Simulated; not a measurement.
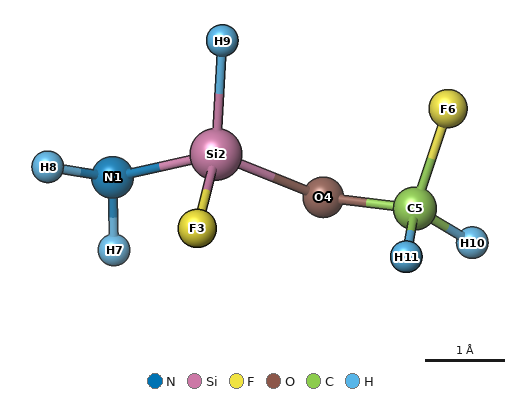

CH₅F₂NOSi, before the relaxation. Style: ball-and-stick. Shown at a tilt.

The run was meant to prepare an end point of a later path (torsion) calculation, from a guessed geometry; whether the relaxed structure still is that end point isn't judged here.

All numbers below come from RKS PBE0-D4/STO-3G.

Input
```yaml
crystal:
  periodic: [false, false, false]
  atoms:
    - { symbol: "N", position_ang: [-2.1316, 0.0693, 0.2368] }
    - { symbol: Si, position_ang: [-0.533, 0.3521, 0.4842] }
    - { symbol: F, position_ang: [-0.1666, -0.6535, 1.644] }
    - { symbol: O, position_ang: [0.2957, -0.1147, -0.9013] }
    - { symbol: C, position_ang: [1.628, -0.2561, -0.8662] }
    - { symbol: F, position_ang: [2.161, 1.0029, -0.6783] }
    - { symbol: H, position_ang: [-2.2646, -0.8322, -0.1145] }
    - { symbol: H, position_ang: [-2.5985, 0.1534, 1.1245] }
    - { symbol: H, position_ang: [-0.2693, 1.7738, 0.9026] }
    - { symbol: H, position_ang: [1.9832, -0.6371, -1.7835] }
    - { symbol: H, position_ang: [1.9612, -0.9149, -0.0276] }
basis:
  gaussian: { orbitals: STO-3G }
hamiltonian:
  xc: pbe0
  dispersion: d4
relax:
  f_tol: 0.015
  max_steps: 40
```

Command:
```bash
dft run input.yaml --threads 1 --pin off --max-ram 2048MiB --backend cpu --events-out ev --progress --plain --runs-dir out
```

Where does the relaxation end?

Answer. F6 moves most after the best rigid fit: 1.20 Å. By element the largest moves are F 1.20 Å, H 1.10 Å, O 0.61 Å, N 0.12 Å, Si 0.10 Å, C 0.04 Å. Some distances before and after: Si2–F6 3.005 → 2.496 Å, N1–Si2 1.642 → 1.745 Å, O4–C5 1.340 → 1.435 Å, C5–H10 1.055 → 1.127 Å. Among the angles between lasting bonds that change: Si2–O4–C5 119.9° → 108.1°, N1–Si2–F3 103.1° → 111.8°, N1–Si2–O4 107.9° → 102.1°. Among other motions, groups turn about O4–C5 by about 90°, Si2–O4 by about 25°. The energy falls by 106.3 kJ/mol in 31 accepted moves (38 points after the start). Largest force component: 4.9 eV/Å at the start, 0.013 eV/Å at the end. The line search rejected the trial steps at points 13, 14, 17, 21, 28, 31, 32 of the run, counted from 0.

Step by step:

```
step  E − E(0), kJ/mol  largest force component, eV/Å      note
   0              0.00                         4.8654          
   1            -84.22                         1.2550          
   2            -98.64                         0.4481          
   3           -100.60                         0.2103          
   4           -101.15                         0.0937          
   5           -101.20                         0.2420          
   6           -101.45                         0.1641          
   7           -101.67                         0.0621          
   8           -101.76                         0.0375          
   9           -101.83                         0.2447          
  10           -101.96                         0.1070          
  11           -102.03                         0.0477          
  13           -101.76                         0.5395  rejected
  14           -102.03                         0.1440  rejected
  16           -102.47                         0.0998          
  17           -102.26                         0.4646  rejected
  19           -103.03                         0.0953          
  20           -103.35                         0.2042          
  22           -103.70                         0.1267          
  23           -104.16                         0.1003          
  25           -104.76                         0.1045          
  26           -105.01                         0.0597          
  28           -105.24                         0.3315  rejected
  29           -105.55                         0.0621          
  31           -105.03                         0.4348  rejected
  32           -105.30                         0.2362  rejected
  34           -106.13                         0.0727          
  35           -106.18                         0.0474          
  37           -106.26                         0.0291          
  38           -106.26                         0.0128
```

The structure at the end:

```xyz
11

N    -2.1488   -0.0376    0.1830
Si   -0.4569    0.2864    0.4594
F     0.0226   -0.2123    1.9375
O     0.2978   -0.6996   -0.7286
C     1.6638   -0.2784   -0.8561
F     2.0341    0.3797    0.3366
H    -2.4277   -1.0230    0.3684
H    -2.7813    0.5523    0.7617
H    -0.2664    1.7151    0.3073
H     1.8096    0.4330   -1.7180
H     2.3187   -1.1725   -1.0305
```

The end point in the same view:

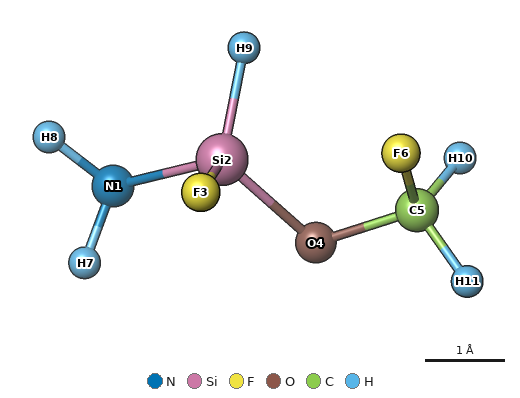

Limits of the set-up: STO-3G is a minimal basis, so the numbers are rough.

The PBE0-D4/STO-3G relaxation behind this (11 atoms in its input) took 3.9 min on one thread of AMD EPYC (Zen 3), with a peak memory of 0.19 GiB. The host was shared with other jobs. The program was a development build.
